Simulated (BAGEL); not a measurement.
# CASPT2(12,10)/6-31G(d) (density fitting with qzvpp-jkfit, spherical functions) run of BH2Cl (SMILES BCl)

What is the vertical ionisation energy of BH2Cl at CASPT2(12,10)/6-31G* (density fitting with qzvpp-jkfit, spherical functions)? 

The results are computed with BAGEL 1.2.2.

13 further runs of the same task are left out: 13 set aside as unsound or not needed.

### Step 1. The system as given

BH2Cl: 4 atoms, total charge 0, spin state singlet. As SMILES, `BCl`. The coordinates come from a PBE0-D4/def2-TZVP relaxation.

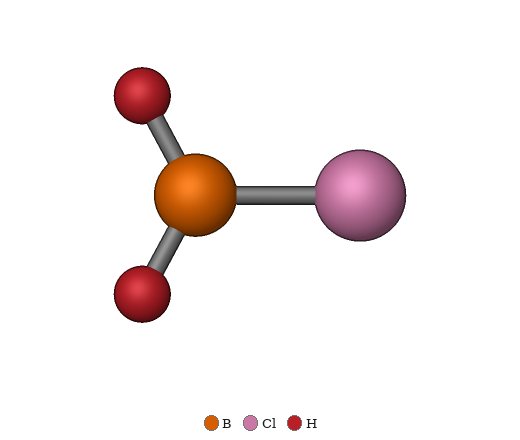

Viewed from a chosen angle; boron orange, chlorine pink, hydrogen red.

### Step 2. The energy at CASPT2(12,10)/6-31G(d) (density fitting with qzvpp-jkfit, spherical functions)

input.json reads:

```json
{ "bagel": [

{
  "title": "molecule",
  "basis": "6-31gs.json",
  "df_basis": "qzvpp-jkfit",
  "angstrom": true,
  "geometry": [
    { "atom": "B", "xyz": [      -0.116700,       0.021700,      -0.075300 ] },
    { "atom": "Cl", "xyz": [       1.365000,      -0.395300,       0.721200 ] },
    { "atom": "H", "xyz": [      -1.106200,      -0.559500,       0.240400 ] },
    { "atom": "H", "xyz": [      -0.086600,       0.872800,      -0.906600 ] }
  ]
},

{
  "title": "hf"
},

{
  "title": "casscf",
  "nstate": 1,
  "nact": 10,
  "nclosed": 6,
  "maxiter": 200,
  "natocc": true
},

{
  "title": "print",
  "file": "orbitals.molden",
  "orbitals": true
},

{
  "title": "smith",
  "method": "caspt2",
  "ms": true,
  "xms": true,
  "sssr": true,
  "shift": 0.0,
  "ncore": 6
}

]}
```

The basis set 6-31G* is read from a file made from the Basis Set Exchange's data (not shown).

Run with:

```
BAGEL_NUM_THREADS=1 BAGEL input.json > input.out
```

Standard output:

```text
* using 1 threads per process

  ===============================================================
  ===============================================================

  *** Geometry ***

  { "atom" : "B", "xyz" : [     -0.220531,      0.041007,     -0.142296 ] },
  { "atom" : "Cl", "xyz" : [      2.579476,     -0.747009,      1.362870 ] },
  { "atom" : "H", "xyz" : [     -2.090415,     -1.057302,      0.454290 ] },
  { "atom" : "H", "xyz" : [     -0.163650,      1.649353,     -1.713226 ] },

  Number of auxiliary basis functions:      239

  Since a DF basis is specified, we compute 2- and 3-index integrals:
    o Being stored without compression. Storage requirement is 0.002 GB

  Number of basis functions:       36
  Number of electrons      :       24

    * METHOD: MOLECULE                             0.05

  *** RHF ***

  === Nuclear Repulsion ===
    37.7830159821

      * DIIS with orbital gradients will be used.

  === RHF iteration (6-31gs.json) ===
      0       -485.32167029          0.01222697           0.01
      1       -485.34602158          0.00386739           0.01
      2       -485.34845209          0.00134817           0.01
      3       -485.34880839          0.00018254           0.01
      4       -485.34881762          0.00006656           0.01
      5       -485.34881906          0.00001694           0.01
[... 4 lines of this table left out ...]
     10       -485.34881917          0.00000001           0.01
     11       -485.34881917          0.00000000           0.01
    * SCF iteration converged.

    * Permanent dipole moment:
           (    0.369960,    -0.104165,     0.198928) a.u.

    * METHOD: HF                                   0.14

  ---------------------------
      CASSCF calculation
  ---------------------------

    * nstate   :      1
    * nclosed  :      6
    * nact     :     10
    * nvirt    :     20
  === CASSCF iteration (6-31gs.json) ===

    * Using the second-order algorithm

      0  0      -485.37120414     2.90e-03      1.44

      1  0      -485.40331972     2.51e-03      1.61

      2  0      -485.41112589     6.85e-04      1.08

[... 41 lines of this table left out ...]

     24  0      -485.41400948     7.59e-09      0.97

    * Second-order optimization converged. *

     guess   0:   closed 111111....           open ..........

  === FCI iteration ===

      0  0      -485.34795579     1.65e-03      0.08
      1  0      -485.40980752     5.00e-04      0.08
      2  0      -485.41376155     1.33e-04      0.09
      3  0      -485.41399477     3.29e-05      0.09
      4  0      -485.41400867     7.78e-06      0.09
      5  0      -485.41400942     2.12e-06      0.09
[... 5 lines of this table left out ...]
     11  0      -485.41400948     2.70e-10      0.09
     12  0 *    -485.41400948     5.32e-11      0.08

     * ci vector, state   0, <S^2> = -0.0000
       222222....     0.9815672798
       22222.2...    -0.0571512190
       2222.2.2..    -0.0555849501

    * METHOD: CASSCF                              31.46

    * METHOD: PRINT                                0.00

  === SMITH program ===

    * freezing 6 orbitals

    * Approximate memory requirement for SMITH calulation per MPI process:
      o Storage requirement for T-amplitude, lambda, and residual is 0.00 GB
      o Storage requirement for MO integrals is 0.00 GB
    * Calculating and saving rdm4f

    * Zeroth order energy : state  0       -7.6282900647

    * CASPT2 iteration is performed using redundant basis

      ---- iteration ----

        0    -0.14398995     0.01038129      0.47
        1    -0.14560899     0.00144685      0.54
        2    -0.14565505     0.00018380      0.43
        3    -0.14565582     0.00003475      0.44
        4    -0.14565585     0.00000503      0.47
        5    -0.14565585     0.00000095      0.41

      -------------------

    * CASPT2 energy : state  0     -485.5596653282
        reference weight              0.9506452532

    * METHOD: SMITH                               19.49

  ===============================================================
```

Run time: 52 s. Hardware: 1 thread of Intel Xeon Platinum 8488C (Sapphire Rapids), shared host; peak memory 5.1 GiB.

### Step 3. The doublet cation, same level

input.json reads:

```json
{ "bagel": [

{
  "title": "molecule",
  "basis": "6-31gs.json",
  "df_basis": "qzvpp-jkfit",
  "angstrom": true,
  "geometry": [
    { "atom": "B", "xyz": [   -0.116700,    0.021700,   -0.075300 ] },
    { "atom": "Cl", "xyz": [    1.365000,   -0.395300,    0.721200 ] },
    { "atom": "H", "xyz": [   -1.106200,   -0.559500,    0.240400 ] },
    { "atom": "H", "xyz": [   -0.086600,    0.872800,   -0.906600 ] }
  ]
},
{
  "title": "hf",
  "charge": 2
},
{
  "title": "casscf",
  "nstate": 1,
  "nact": 10,
  "nclosed": 6,
  "charge": 1,
  "nspin": 1,
  "maxiter": 200,
  "natocc": true
},
{
  "title": "print",
  "file": "orbitals.molden",
  "orbitals": true
},
{
  "title": "smith",
  "method": "caspt2",
  "ms": true,
  "xms": true,
  "sssr": true,
  "shift": 0.0,
  "ncore": 6
}

]}
```

The basis set 6-31G* is read from a file made from the Basis Set Exchange's data (not shown).

Run with:

```
BAGEL_NUM_THREADS=1 BAGEL input.json > input.out
```

Standard output:

```text
* using 1 threads per process

  ===============================================================
  ===============================================================

  *** Geometry ***

  { "atom" : "B", "xyz" : [     -0.220531,      0.041007,     -0.142296 ] },
  { "atom" : "Cl", "xyz" : [      2.579476,     -0.747009,      1.362870 ] },
  { "atom" : "H", "xyz" : [     -2.090415,     -1.057302,      0.454290 ] },
  { "atom" : "H", "xyz" : [     -0.163650,      1.649353,     -1.713226 ] },

  Number of auxiliary basis functions:      239

  Since a DF basis is specified, we compute 2- and 3-index integrals:
    o Being stored without compression. Storage requirement is 0.002 GB

  Number of basis functions:       36
  Number of electrons      :       24

    * METHOD: MOLECULE                             0.06

  *** RHF ***

  === Nuclear Repulsion ===
    37.7830159821

      * DIIS with orbital gradients will be used.

  === RHF iteration (6-31gs.json) ===
      0       -484.05366364          0.02419797           0.01
      1       -484.13534169          0.01596615           0.01
      2       -484.16681584          0.00468526           0.01
      3       -484.17250302          0.00209128           0.01
      4       -484.17412159          0.00090273           0.01
      5       -484.17457104          0.00021697           0.01
[... 6 lines of this table left out ...]
     12       -484.17459235          0.00000002           0.01
     13       -484.17459235          0.00000001           0.01
    * SCF iteration converged.

    * Permanent dipole moment:
           (    1.401735,    -0.394361,     0.753380) a.u.

    * METHOD: HF                                   0.16

  ---------------------------
      CASSCF calculation
  ---------------------------

    * nstate   :      1
    * nclosed  :      6
    * nact     :     10
    * nvirt    :     20
  === CASSCF iteration (6-31gs.json) ===

    * Using the second-order algorithm

      0  0      -484.97255688     1.78e-02      2.01

      1  0      -485.00681290     2.83e-03      2.07

      2  0      -485.01562380     7.80e-04      2.25

[... 109 lines of this table left out ...]

     58  0      -485.01811273     8.25e-09      1.86

    * Second-order optimization converged. *

     guess   0:   closed 11111.....           open .....1....

  === FCI iteration ===

      0  0      -484.94424774     1.56e-03      0.10
      1  0      -485.01101391     5.35e-04      0.08
      2  0      -485.01742999     1.72e-04      0.07
      3  0      -485.01803214     4.84e-05      0.07
      4  0      -485.01809398     2.17e-05      0.07
      5  0      -485.01810860     1.22e-05      0.08
[... 8 lines of this table left out ...]
     14  0      -485.01811273     1.79e-10      0.08
     15  0 *    -485.01811273     5.67e-11      0.08

     * ci vector, state   0, <S^2> = 0.7500
       22222a....     0.9773644610
       2222.a2...     0.0556625604

    * METHOD: CASSCF                              99.66

    * METHOD: PRINT                                0.00

  === SMITH program ===

    * freezing 6 orbitals

    * Approximate memory requirement for SMITH calulation per MPI process:
      o Storage requirement for T-amplitude, lambda, and residual is 0.00 GB
      o Storage requirement for MO integrals is 0.00 GB
    * Calculating and saving rdm4f

    * Zeroth order energy : state  0      -10.3093100779

    * CASPT2 iteration is performed using redundant basis

      ---- iteration ----

        0    -0.13412914     0.00815779      0.41
        1    -0.13527998     0.00104325      0.41
        2    -0.13530854     0.00012804      0.42
        3    -0.13530905     0.00002479      0.40
        4    -0.13530907     0.00000342      0.45
        5    -0.13530907     0.00000053      0.42

      -------------------

    * CASPT2 energy : state  0     -485.1534217996
        reference weight              0.9507821061

    * METHOD: SMITH                               19.34

  ===============================================================
```

Run time: 2 min. Hardware: 1 thread of Intel Xeon Platinum 8488C (Sapphire Rapids), shared host; peak memory 6.1 GiB.

### Step 4. What came out

Level: CASPT2(12,10)/6-31G* (density fitting with qzvpp-jkfit, spherical functions), 6 core orbitals frozen.

| quantity | value |
| --- | --- |
| singlet BH2Cl: total energy | -485.55967 Eh |
| doublet cation: total energy | -485.15342 Eh |
| vertical ionisation energy (to the doublet cation) | 11.054 eV |

In words: The vertical ionisation energy comes to 11.05 eV (255 kcal/mol).
